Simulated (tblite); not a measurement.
# Geometry relaxation, with input and output: CH6OSi2 (part 1 of 2)

System: CH6OSi2, multiplicity 3.
Method: GFN2-xTB geometry optimisation, gas phase (tblite 0.8.0).

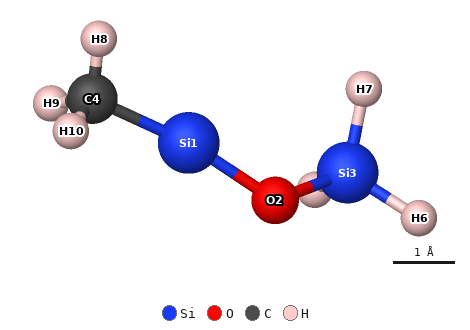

The starting structure (ball-and-stick view, seen at a tilt; atoms are numbered from 1 in the order of the input). Bond lengths as drawn: C–H 1.02 to 1.07 Å, C–Si 1.83 Å, H–Si 1.39 to 1.41 Å and O–Si 1.76 to 1.79 Å.

### Results in brief

| quantity | value |
| --- | --- |
| outcome | converged |
| total energy | −345.1944 eV |
| hardware | 1 CPU thread, shared host |
| wall time | 3 s |
| peak memory | 0.18 GiB |

### The input
```
{"job": {"kind": "relax", "xc": "GFN2-xTB", "basis": "xTB"}, "charge": 0, "multiplicity": 3}
Si    -0.313457     0.433042    -0.703212
O      0.649280     1.364936     0.443517
Si    -0.019096     2.272731     1.839474
C     -1.090934    -0.490062    -2.077874
H     -0.578473     3.461323     1.373603
H      1.026135     2.560245     2.738420
H     -0.992973     1.463109     2.460473
H     -1.724555    -1.221381    -1.733863
H     -1.601668     0.156760    -2.672637
H     -0.324551    -0.966126    -2.650482
```

The first line tells a small driver script what to run in tblite; the rest is the geometry in Å.

Launch command:
```bash
OMP_NUM_THREADS=1 python <driver script> task.json out
```

### What the program printed
```
step      E/eV     max force
  0    -343.41414    4.223
  1    -343.99025    2.012
  2    -344.20389    1.119
  3    -344.25236    1.139
  4    -344.45182    0.943
  5    -344.48438    0.853
  6    -344.54087    0.637
  7    -344.59552    0.746
  8    -344.65292    0.740
  9    -344.70836    0.852
 10    -344.78895    1.124
 11    -344.88379    1.048
 12    -344.95211    0.905
 13    -344.98374    0.451
 14    -345.00405    0.394
 15    -345.02922    0.582
 16    -345.06214    0.816
 17    -345.08241    0.730
 18    -345.10175    0.295
 19    -345.10973    0.217
 20    -345.11546    0.237
 21    -345.12618    0.346
 22    -345.13399    0.258
 23    -345.13880    0.169
 24    -345.14216    0.179
 25    -345.14539    0.180
 26    -345.14886    0.207
 27    -345.15161    0.149
 28    -345.15280    0.074
 29    -345.15333    0.074
 30    -345.15404    0.085
 31    -345.15539    0.144
 32    -345.15747    0.180
 33    -345.15961    0.151
 34    -345.16107    0.087
 35    -345.16205    0.099
 36    -345.16331    0.116
 37    -345.16577    0.169
 38    -345.16945    0.197
 39    -345.17258    0.146
 40    -345.17446    0.090
 41    -345.17534    0.068
 42    -345.17592    0.080
 43    -345.17686    0.127
 44    -345.17802    0.107
 45    -345.17935    0.082
 46    -345.18025    0.074
 47    -345.18089    0.069
 48    -345.18171    0.078
 49    -345.18212    0.047
 50    -345.18235    0.033
 51    -345.18251    0.036
 52    -345.18276    0.054
 53    -345.18306    0.066
 54    -345.18338    0.055
 55    -345.18368    0.039
 56    -345.18400    0.048
 57    -345.18438    0.058
 58    -345.18474    0.049
 59    -345.18500    0.038
 60    -345.18521    0.039
 61    -345.18548    0.046
 62    -345.18590    0.061
 63    -345.18649    0.085
 64    -345.18713    0.072
 65    -345.18773    0.073
 66    -345.18835    0.108
 67    -345.18890    0.109
 68    -345.18995    0.094
 69    -345.19140    0.127
 70    -345.19255    0.120
 71    -345.19303    0.095
 72    -345.19348    0.119
 73    -345.19386    0.076
 74    -345.19409    0.036
 75    -345.19421    0.022
 76    -345.19426    0.016
 77    -345.19432    0.019
 78    -345.19435    0.016
 79    -345.19438    0.012
 80    -345.19438    0.003
```

### Trajectory as extended XYZ (Å, eV, eV/Å), 28 frames, from step=0 to step=80
```
10
Properties=species:S:1:pos:R:3:forces:R:3 step=0 energy=-343.41414
Si   -0.3135    0.4330   -0.7032    1.9310   1.2930   3.5270
O     0.6493    1.3649    0.4435   -1.9840   0.9340   1.1040
Si   -0.0191    2.2727    1.8395    1.5770  -1.6890  -2.0730
C    -1.0909   -0.4901   -2.0779    1.4850  -0.7820  -0.9830
H    -0.5785    3.4613    1.3736   -0.6490   1.3330  -0.7360
H     1.0261    2.5602    2.7384    1.0450   0.0780   0.5720
H    -0.9930    1.4631    2.4605   -0.7960  -0.7920   0.3770
H    -1.7246   -1.2214   -1.7339   -1.4630  -1.5960   0.8680
H    -1.6017    0.1568   -2.6726   -1.5730   1.6910  -1.9350
H    -0.3246   -0.9661   -2.6505    0.4270  -0.4690  -0.7210
10
Properties=species:S:1:pos:R:3:forces:R:3 step=3 energy=-344.25236
Si   -0.2527    0.4418   -0.5840    0.2420  -1.0580   0.3430
O     0.5768    1.4177    0.4949   -0.2410   0.4590  -0.0130
Si    0.0240    2.2354    1.7832   -0.3490   0.6220   0.7730
C    -1.0785   -0.4969   -2.1091   -0.0890   0.0800  -0.1720
H    -0.5940    3.4936    1.3477    0.0610  -0.0860  -0.1660
H     1.0654    2.5566    2.7489    0.2680  -0.1800  -0.2010
H    -1.0124    1.4383    2.4654    0.1270  -0.0160  -0.1680
H    -1.7564   -1.2564   -1.7129    0.1690   0.2120  -0.1200
H    -1.6411    0.1945   -2.7277    0.0050  -0.0890  -0.1490
H    -0.3014   -0.9899   -2.6890   -0.1940   0.0580  -0.1280
10
Properties=species:S:1:pos:R:3:forces:R:3 step=6 energy=-344.54087
Si   -0.1588    0.2585   -0.4525    0.2950  -0.1880  -0.2880
O     0.4637    1.5094    0.5068   -0.5540  -0.2820  -0.1400
Si   -0.0138    2.3115    1.8640    0.1940  -0.2210  -0.5050
C    -1.0812   -0.4819   -2.1361    0.2390   0.2620   0.4270
H    -0.5994    3.5157    1.3040   -0.0780   0.2570   0.1010
H     1.1501    2.5221    2.7232   -0.0410  -0.0500  -0.1570
H    -1.0071    1.4215    2.4495   -0.1180   0.0660   0.2570
H    -1.7438   -1.2330   -1.7337   -0.1690  -0.0960  -0.0840
H    -1.6509    0.1966   -2.7727    0.2280   0.1100   0.3480
H    -0.3290   -0.9859   -2.7350    0.0030   0.1420   0.0390
10
Properties=species:S:1:pos:R:3:forces:R:3 step=9 energy=-344.70836
Si   -0.0617    0.1357   -0.4728    0.3300  -0.0490  -0.1080
O     0.3176    1.4658    0.4437   -0.2650   0.2340   0.3570
Si   -0.0317    2.3114    1.8237    0.0380  -0.1410  -0.2400
C    -1.0410   -0.4478   -2.0539   -0.2740  -0.4850  -0.4630
H    -0.6154    3.5742    1.3107    0.1910  -0.3200   0.1900
H     1.1859    2.4986    2.6846   -0.4960  -0.1520  -0.5910
H    -1.0195    1.4395    2.4929    0.1290   0.3100   0.0620
H    -1.7519   -1.2172   -1.7741   -0.1000  -0.0800   0.2720
H    -1.5971    0.2165   -2.7051    0.0570   0.7440   0.4120
H    -0.3555   -0.9420   -2.7323    0.3910  -0.0600   0.1080
10
Properties=species:S:1:pos:R:3:forces:R:3 step=12 energy=-344.95211
Si    0.1177    0.0074   -0.5352    0.0730   0.3750   0.3220
O     0.0911    1.3995    0.3832    0.0820  -0.2230  -0.2430
Si   -0.0570    2.2788    1.7292   -0.7740   0.0640   0.4650
C    -1.0270   -0.4698   -2.0090   -0.0190   0.1040  -0.3590
H    -0.6049    3.5978    1.3579    0.1120  -0.2910  -0.1360
H     1.1429    2.4474    2.5372    0.2780  -0.1190  -0.2470
H    -1.0171    1.5221    2.5675    0.0860   0.1930  -0.0990
H    -1.7857   -1.2165   -1.7790    0.1170   0.1410   0.1600
H    -1.5074    0.3656   -2.5256    0.1310   0.0240   0.3950
H    -0.3230   -0.8976   -2.7086   -0.0860  -0.2680  -0.2580
10
Properties=species:S:1:pos:R:3:forces:R:3 step=15 energy=-345.02922
Si    0.1781   -0.0122   -0.5257   -0.2390   0.1670  -0.0390
O     0.0174    1.3802    0.3657    0.0150   0.0950   0.2670
Si   -0.1197    2.2686    1.7306    0.4480  -0.1610  -0.2740
C    -1.0087   -0.4697   -2.0165    0.3510   0.0510   0.2810
H    -0.5952    3.5837    1.3506   -0.1340   0.1090  -0.2400
H     1.1571    2.4123    2.4523   -0.0180  -0.1450  -0.2870
H    -1.0228    1.5580    2.5928   -0.4310  -0.2200   0.3240
H    -1.7811   -1.1969   -1.7633    0.1720   0.1940   0.0850
H    -1.4685    0.4220   -2.4342    0.0900  -0.0620   0.0720
H    -0.3270   -0.9113   -2.7348   -0.2550  -0.0270  -0.1900
10
Properties=species:S:1:pos:R:3:forces:R:3 step=18 energy=-345.10175
Si    0.2167   -0.0142   -0.5199    0.0030   0.0330   0.0360
O    -0.0500    1.3643    0.3641   -0.0210  -0.1120   0.0440
Si   -0.1588    2.2449    1.7228    0.2850   0.0520   0.0550
C    -0.9530   -0.4575   -1.9958    0.0280  -0.1110   0.1010
H    -0.6011    3.5763    1.3111   -0.1090  -0.1040  -0.1030
H     1.1807    2.3587    2.3360   -0.1800  -0.1360  -0.1560
H    -1.0728    1.5756    2.6488   -0.0440   0.0290  -0.0250
H    -1.7506   -1.1490   -1.7364    0.0570   0.0130   0.2170
H    -1.4128    0.4628   -2.3289    0.0610   0.0810  -0.2270
H    -0.3685   -0.9273   -2.7844   -0.0790   0.2560   0.0590
10
Properties=species:S:1:pos:R:3:forces:R:3 step=21 energy=-345.12618
Si    0.2354   -0.0168   -0.5090    0.0600   0.0090  -0.0110
O    -0.0787    1.3477    0.3737   -0.0010  -0.1220   0.0130
Si   -0.1559    2.2414    1.7246   -0.3210  -0.0800  -0.1010
C    -0.9371   -0.4502   -1.9783   -0.1080   0.1690  -0.0290
H    -0.6185    3.5569    1.2807   -0.0600  -0.0850  -0.0390
H     1.1817    2.3196    2.2785    0.2160  -0.0510   0.0970
H    -1.0919    1.5893    2.6606    0.1200   0.1220  -0.1130
H    -1.7333   -1.1313   -1.6943    0.0100   0.0230   0.1140
H    -1.3822    0.4800   -2.3211   -0.0040  -0.0320  -0.0320
H    -0.3898   -0.9018   -2.7980    0.0890   0.0480   0.1000
10
Properties=species:S:1:pos:R:3:forces:R:3 step=24 energy=-345.14216
Si    0.2766   -0.0270   -0.5137    0.0400  -0.0210  -0.0380
O    -0.1274    1.3044    0.3731   -0.0090  -0.0520   0.0360
Si   -0.1778    2.2250    1.7030    0.1020  -0.0090  -0.0350
C    -0.9311   -0.4310   -1.9580    0.0450   0.0680  -0.0180
H    -0.6404    3.5348    1.2569   -0.0500  -0.0060  -0.0810
H     1.1900    2.2758    2.2225   -0.0350  -0.0150   0.0260
H    -1.0960    1.6232    2.6688   -0.0190  -0.0200   0.0180
H    -1.7211   -1.1118   -1.6479    0.0440   0.1430  -0.0340
H    -1.3492    0.5096   -2.2965   -0.1740   0.0140   0.0370
H    -0.3939   -0.8685   -2.7906    0.0560  -0.1010   0.0870
10
Properties=species:S:1:pos:R:3:forces:R:3 step=27 energy=-345.15161
Si    0.3023   -0.0302   -0.5244    0.0640   0.0000  -0.0260
O    -0.1465    1.2694    0.3794    0.0010  -0.0140   0.0200
Si   -0.1787    2.2147    1.6866    0.0660   0.0860   0.1020
C    -0.9247   -0.4070   -1.9515    0.0560  -0.0410   0.0290
H    -0.6610    3.5181    1.2306    0.0190  -0.0540  -0.0700
H     1.1916    2.2527    2.2066   -0.0740   0.0210  -0.0110
H    -1.0962    1.6391    2.6698   -0.0190  -0.0410   0.0180
H    -1.7095   -1.0805   -1.6258   -0.0480   0.0100  -0.0010
H    -1.3637    0.5243   -2.2854   -0.0370   0.0560  -0.0300
H    -0.3838   -0.8660   -2.7685   -0.0260  -0.0230  -0.0300
10
Properties=species:S:1:pos:R:3:forces:R:3 step=30 energy=-345.15404
Si    0.3080   -0.0251   -0.5251    0.0520   0.0220  -0.0410
O    -0.1428    1.2655    0.3898    0.0100  -0.0130   0.0340
Si   -0.1760    2.2183    1.6944   -0.0650  -0.0500  -0.0230
C    -0.9205   -0.4026   -1.9510   -0.0550   0.0130  -0.0110
H    -0.6645    3.5072    1.2126    0.0110   0.0040  -0.0420
H     1.1904    2.2497    2.2047    0.0340   0.0480   0.0550
H    -1.0998    1.6360    2.6703    0.0060  -0.0050   0.0180
H    -1.7082   -1.0706   -1.6180   -0.0240  -0.0050  -0.0020
H    -1.3698    0.5262   -2.2905    0.0600  -0.0220   0.0060
H    -0.3872   -0.8700   -2.7696   -0.0290   0.0080   0.0070
10
Properties=species:S:1:pos:R:3:forces:R:3 step=33 energy=-345.15961
Si    0.3422    0.0040   -0.5610    0.0000  -0.0020   0.0140
O    -0.1252    1.2365    0.4210    0.0210  -0.0670  -0.0130
Si   -0.1815    2.2136    1.7058   -0.0250  -0.1030  -0.1080
C    -0.9255   -0.3952   -1.9456   -0.0460   0.0360  -0.0700
H    -0.6665    3.4761    1.1579   -0.0200   0.0520   0.0350
H     1.1810    2.2655    2.2227    0.0430   0.0660   0.0740
H    -1.1042    1.6279    2.6794   -0.0160   0.0280   0.0210
H    -1.7210   -1.0507   -1.6009    0.0580   0.0280   0.0400
H    -1.3676    0.5323   -2.2988    0.0340  -0.0190   0.0100
H    -0.4021   -0.8754   -2.7632   -0.0490  -0.0190  -0.0030
10
Properties=species:S:1:pos:R:3:forces:R:3 step=36 energy=-345.16331
Si    0.3706    0.0185   -0.5916    0.0100  -0.0770  -0.0080
O    -0.1172    1.1989    0.4364    0.0090  -0.0330   0.0080
Si   -0.1857    2.1994    1.6974    0.0420   0.0600   0.0570
C    -0.9301   -0.3841   -1.9438    0.0620  -0.0200  -0.0040
H    -0.6733    3.4581    1.1286    0.0070  -0.0320   0.0670
H     1.1739    2.2800    2.2387   -0.0720   0.0440  -0.0120
H    -1.1071    1.6322    2.6869   -0.0040   0.0260  -0.0410
H    -1.7224   -1.0314   -1.5805    0.0310   0.0220   0.0630
H    -1.3651    0.5417   -2.2998   -0.0250   0.0500  -0.0400
H    -0.4139   -0.8787   -2.7549   -0.0600  -0.0400  -0.0910
```

Hardware: one thread of AMD EPYC 7R43. The machine was shared with other jobs.
